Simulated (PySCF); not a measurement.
# One shape, several levels: C2H3IO (SMILES IC1CO1)

Aim: a comparison of 3 runs (HF/3-21G, wB97X/STO-3G, CAM-B3LYP/def2-TZVP) of C2H3IO. Input form: a Python script.

The results are computed with PySCF 2.14.0.

### 1 The structure to begin with

C2H3IO has 7 atoms, charge 0, and is taken as a singlet. SMILES: `IC1CO1`. The shape is that of a PBE0-D4/def2-TZVP optimisation.

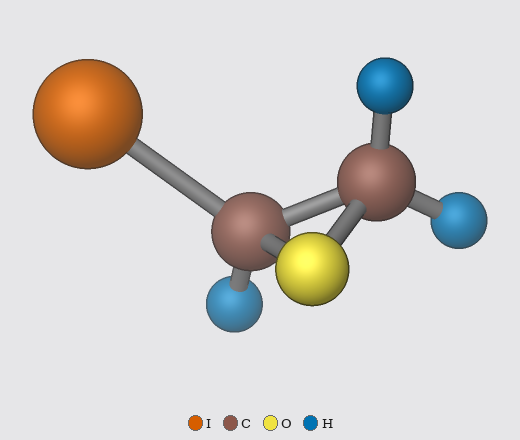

Viewed from a chosen angle; iodine orange, carbon brown, oxygen yellow, hydrogen blue.

### 2 Energy and gradient at HF/3-21G (run 1)

Contents of calc.py:

```python
import pyscf.grad
from pyscf import gto, scf

mol = gto.M(
    atom='''
I     -4.549138    -0.266829     0.219208
C     -0.731702     0.110360    -0.969807
C      1.312037     0.049889     0.863416
O      0.806724    -1.999141    -0.824299
H     -0.636271     1.213960    -2.694372
H      0.864172    -0.314261     2.831566
H      3.049451     1.077333     0.487927
''',
    unit='bohr',
    spin=0,
    verbose=4,
    basis='3-21g',
    max_memory=1860,
)

mf = scf.RHF(mol)
mf.conv_tol = 1e-10
mf.kernel()
if not mf.converged:
    mf = mf.newton().run(mf.mo_coeff, mf.mo_occ)

energy = mf.e_tot
print('E(%s) = %.9f' % ('HF', energy))
grad = mf.Gradients().kernel()
dip = mf.dip_moment()
pop, q = mf.mulliken_pop()
```

The run is started by

```bash
$ OMP_NUM_THREADS=1 python calc.py
```

Standard output:

```text
PySCF version 2.14.0

[... 63 lines left out ...]
converged SCF energy = -7038.71732462794
[... 14 lines left out ...]
Dipole moment(X, Y, Z, Debye):  1.02883,  2.40664,  0.59689
[... 72 lines left out ...]
charge of    6H =      0.24722
```

It took 3.9 s on 1 thread of Intel Xeon at 2.70GHz, shared host; peak memory 0.13 GiB.

### 3 Energy and gradient at wB97X/STO-3G (run 2)

Contents of calc.py:

```python
# IC1CO1
import pyscf.grad
from pyscf import gto, dft

molecule = gto.M(
    atom='''
I   -2.407300  -0.141200   0.116000
C   -0.387200   0.058400  -0.513200
C    0.694300   0.026400   0.456900
O    0.426900  -1.057900  -0.436200
H   -0.336700   0.642400  -1.425800
H    0.457300  -0.166300   1.498400
H    1.613700   0.570100   0.258200
''',
    verbose=3,
    basis='sto-3g',
    spin=0,
    max_memory=1860,
)

mf = dft.RKS(molecule, xc='wb97x')
mf.grids.level = 5
mf.conv_tol = 1e-10
mf.kernel()
if not mf.converged:
    mf = mf.newton().run(mf.mo_coeff, mf.mo_occ)

e_tot = mf.e_tot
print(f'total energy: {e_tot:.8f} hartree')
grad = mf.Gradients().kernel()
dip = mf.dip_moment()
pop, q = mf.mulliken_pop()
```

The run is started by

```bash
$ OMP_NUM_THREADS=1 python calc.py
```

Standard output:

```text
converged SCF energy = -7004.21652949617
total energy: -7004.21652950 hartree
[... 10 lines left out ...]
Dipole moment(X, Y, Z, Debye):  1.58333,  1.18061, -0.03152
[... 53 lines left out ...]
charge of    6H =      0.09972
```

Run time: 29 s. Hardware: 1 thread of Intel Xeon at 2.70GHz, shared host; peak memory 0.48 GiB.

### 4 Energy and gradient at CAM-B3LYP/def2-TZVP (core potential) (run 3)

Contents of job.py:

```python
import pyscf.grad
from pyscf import gto, dft

system = gto.M(
    atom='''
I     -4.549138    -0.266829     0.219208
C     -0.731702     0.110360    -0.969807
C      1.312037     0.049889     0.863416
O      0.806724    -1.999141    -0.824299
H     -0.636271     1.213960    -2.694372
H      0.864172    -0.314261     2.831566
H      3.049451     1.077333     0.487927
''',
    spin=0,
    unit='bohr',
    verbose=3,
    basis='def2-tzvp',
    ecp={'I': 'def2-svp'},
    max_memory=1860,
    charge=0,
)

mf = dft.RKS(system, xc='cam-b3lyp')
mf.conv_tol = 1e-10
mf.grids.level = 5
mf.kernel()
if not mf.converged:
    mf = mf.newton().run(mf.mo_coeff, mf.mo_occ)

energy = mf.e_tot
print('Final energy', energy)
grad = mf.Gradients().kernel()
mf.analyze()
```

The run is started by

```bash
$ OMP_NUM_THREADS=1 python job.py
```

Standard output:

```text
converged SCF energy = -450.890533841159
[... 37 lines left out ...]
MO #26  energy= 0.0913490822337133 occ= 0
[... 26 lines left out ...]
MO #53  energy= 0.69095813541135   occ= 0
[... 26 lines left out ...]
MO #80  energy= 1.49355737422718   occ= 0
[... 26 lines left out ...]
MO #107 energy= 2.77456740702759   occ= 0
[... 26 lines left out ...]
MO #134 energy= 4.14580798732932   occ= 0
[... 26 lines left out ...]
MO #161 energy= 117.758574731171   occ= 0
[... 1 line left out ...]
WARN: Weak orthogonality for localized orbitals 7.539235250290855e-09

 ** Mulliken atomic charges  **
charge of    0I =      0.95788
charge of    1C =     -0.87735
charge of    2C =     -0.07541
charge of    3O =     -0.38303
charge of    4H =      0.13402
charge of    5H =      0.12146
charge of    6H =      0.12243
Dipole moment(X, Y, Z, Debye):  1.17549,  1.67612,  0.35871
```

Wall time 4.9 min (1 thread of Intel Xeon at 2.70GHz, shared host); peak memory 2 GiB.

### 5 The series

```tsv
run	level	integration grid	core potential	energy (Eh)	dipole moment (D)	HOMO energy (eV)	LUMO energy (eV)	wall time
1	HF/3-21G	–	–	-7038.717325	2.68	-9.88	3.00	3.9 s
2	wB97X/STO-3G	5	–	-7004.216529	1.98	-7.40	5.43	29 s
3	CAM-B3LYP/def2-TZVP (core potential)	5	def2-svp	-450.890534	2.08	-8.73	0.12	4.9 min
```

### 6 Summary of results

| quantity | value |
| --- | --- |
| run 3: total energy | -450.89053 Eh |
| run 3: dipole moment | 2.08 D |
| run 3: HOMO energy | -8.73 eV |
| run 3: LUMO energy | 0.12 eV |
| run 3: HOMO–LUMO gap | 8.84 eV |
| run 3: largest force on an atom | 0.147 eV/Å |

In words: The dipole moment (its size) runs from 1.98 D (wB97X/STO-3G) to 2.68 D (HF/3-21G). The two ends differ in method and basis. The HOMO–LUMO gap runs from 8.84 eV (CAM-B3LYP/def2-TZVP) to 12.88 eV (HF/3-21G). The two ends differ in method and basis and core potential. Totals of different functionals can't be ranked against each other. Some runs of one species differ in core potentials or relativity; totals across that change don't compare. In run 2 the basis is minimal, so the values are rough. In runs 1, 2 relativity is left out where basis or elements ask for it. All runs together took 5.5 min, the longest 4.9 min.
